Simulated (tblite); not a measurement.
# Frequency calculation of C$_{2}$HF$_{2}$O

- system: C$_{2}$HF$_{2}$O, multiplicity 2, SMILES O=[C]C(F)F
- method: GFN2-xTB, U-SCC (tblite 0.8.0)

The geometry was optimised with GFN2-xTB.

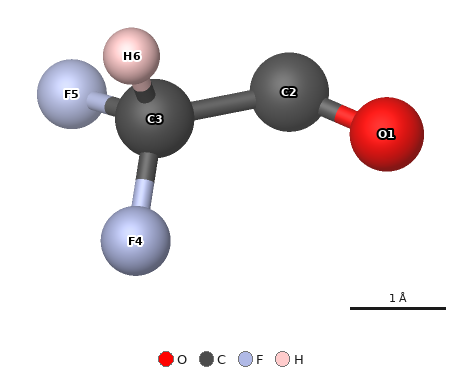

**Figure 1.** The input geometry (ball-and-stick view, seen at a tilt; atoms are numbered from 1 in the order of the input).

**Key numbers**

```json
{"quantity": "outcome", "value": "converged"}
{"quantity": "total energy", "value": "−18.215545 hartree"}
{"quantity": "basis functions", "value": "21"}
{"quantity": "largest force", "value": "0.002 eV/Å"}
{"quantity": "zero-point energy", "value": "0.027153 hartree"}
{"quantity": "dipole moment", "value": "2.06 D"}
{"quantity": "wavenumbers, lowest and highest", "value": "131 and 2830 cm⁻¹"}
{"quantity": "hardware", "value": "1 thread of Intel Xeon @ 2.70GHz, 189 GiB of memory available, shared host"}
{"quantity": "wall time", "value": "0.51 s"}
{"quantity": "peak memory", "value": "0.066 GiB"}
```

**Input file (script.py)**
```python
# GFN2-xTB harmonic vibrations
import json
import numpy as np
from tblite.interface import Calculator
from tblite.interface import symbols_to_numbers
from ase.data import atomic_masses

symbols = list(map(str, np.loadtxt("input.xyz", skiprows=2, usecols=0, dtype=str, ndmin=1)))
numbers = np.array(symbols_to_numbers(symbols))
positions = np.loadtxt("input.xyz", skiprows=2, usecols=(1, 2, 3), ndmin=2) / 0.529177210903

xtb = Calculator("GFN2-xTB", numbers, positions, charge=0, uhf=1)
xtb.set("verbosity", 0)
xtb.set("accuracy", 0.01)
xtb.add("spin-polarization", 1.0)
sp = xtb.singlepoint()
h = 0.005  # bohr
n = positions.size
H, D = np.zeros((n, n)), np.zeros((n, 3))
for a in range(n):
    g, d = [], []
    for sign in (1, -1):
        x = positions.ravel().copy()
        x[a] += sign * h
        xtb.update(x.reshape(-1, 3))
        y = xtb.singlepoint()
        g.append(y.get('gradient').ravel())
        d.append(y.get('dipole'))
    H[a], D[a] = (g[0] - g[1]) / (2 * h), (d[0] - d[1]) / (2 * h)
mass = np.repeat(atomic_masses[numbers], 3)
H = (H + H.T) / 2 / np.sqrt(np.outer(mass, mass))
# project out translations and rotations
com = positions - atomic_masses[numbers] @ positions / atomic_masses[numbers].sum()
T = [np.tile(v, len(numbers)) for v in np.eye(3)] + [np.cross(com, v).ravel() for v in np.eye(3)]
U, sv, _ = np.linalg.svd((np.array(T) * np.sqrt(mass)).T)
Q = U[:, (sv > 1e-3 * sv.max()).sum():]
w, V = np.linalg.eigh(Q.T @ H @ Q)
freq = np.sign(w) * np.sqrt(np.abs(w)) * 5140.487
inten = (((Q @ V).T / np.sqrt(mass)) @ D) ** 2
inten = inten.sum(axis=1) * 974.88
print(f"E = {sp.get('energy'):.8f} Eh, max gradient {np.abs(sp.get('gradient')).max():.2e} Eh/bohr")
print("mode   frequency/cm^-1   IR/(km/mol)")
for i, (v, s) in enumerate(zip(freq, inten), 1):
    print(f"{i:4d} {v:14.2f} {s:14.3f}")
zpe = freq[freq > 0].sum() / 2 / 219474.63
print(f"imaginary modes: {(freq < -10).sum()}, zero-point energy {zpe:.6f} Eh = {zpe * 27.211386:.4f} eV")
out = {k: np.asarray(sp.get(k)).tolist() for k in ("energy", "gradient", "charges", "dipole", "orbital-energies", "orbital-occupations")}
out.update(symbols=symbols, positions=(positions * 0.529177210903).tolist(), frequencies=freq.tolist(), intensities=inten.tolist(), zpe=zpe)
json.dump(out, open("results.json", "w"))
```

**File input.xyz**
```
6
start geometry
O      0.879493    -1.728499     0.578041
C      0.906819    -0.610873     0.202991
C     -0.197721     0.370864    -0.082491
F     -1.317439    -0.216472    -0.568028
F      0.180854     1.290782    -0.989245
H     -0.452006     0.894208     0.858744
```

Launch command:
```bash
python script.py
```

**What the program printed**
```
E = -18.21554522 Eh, max gradient 2.87e-05 Eh/bohr
mode   frequency/cm^-1   IR/(km/mol)
   1         130.96          5.274
   2         201.84          3.572
   3         420.99         12.439
   4         523.56         14.467
   5         559.56         21.077
   6         813.34          5.386
   7        1000.52        197.640
   8        1075.84        151.580
   9        1186.10         23.269
  10        1215.54          8.912
  11        1960.23        150.584
  12        2830.27          9.925
imaginary modes: 0, zero-point energy 0.027153 Eh = 0.7389 eV
```

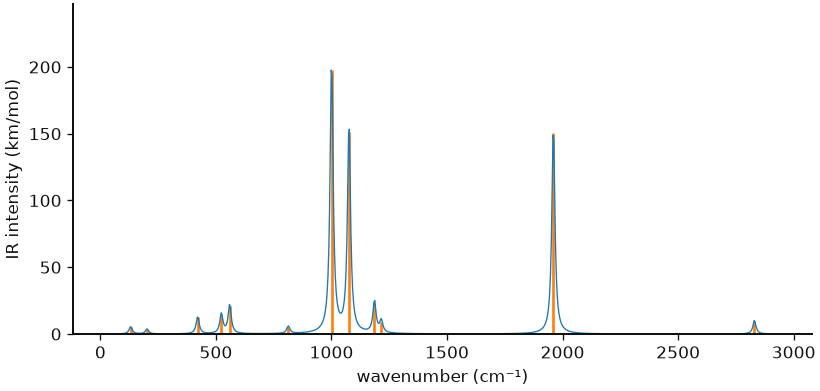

**Figure 2.** Harmonic infrared spectrum, unscaled: sticks (degenerate modes added up, dark ones marked on the axis) with a Lorentzian envelope of 16 cm⁻¹ full width, scaled to the tallest stick. 12 modes from 131 to 2830 cm⁻¹, none imaginary. The strongest line is at 1001 cm⁻¹ (198 km/mol). All modes, in cm⁻¹ (km/mol): 131 (5.3), 202 (3.6), 421 (12.4), 524 (14.5), 560 (21), 813 (5.4), 1001 (198), 1076 (152), 1186 (23), 1216 (8.9), 1960 (151), 2830 (9.9).

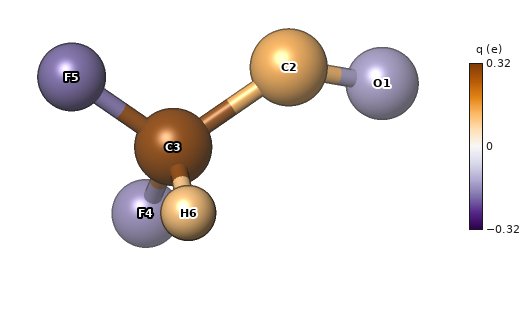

**Figure 3.** Mulliken charges, as the colour of each atom (ball-and-stick view, seen at a tilt; atoms are numbered from 1 in the order of the input). By element: O −0.16, C +0.14 to +0.30, F −0.20 to −0.19 and H +0.10 e.
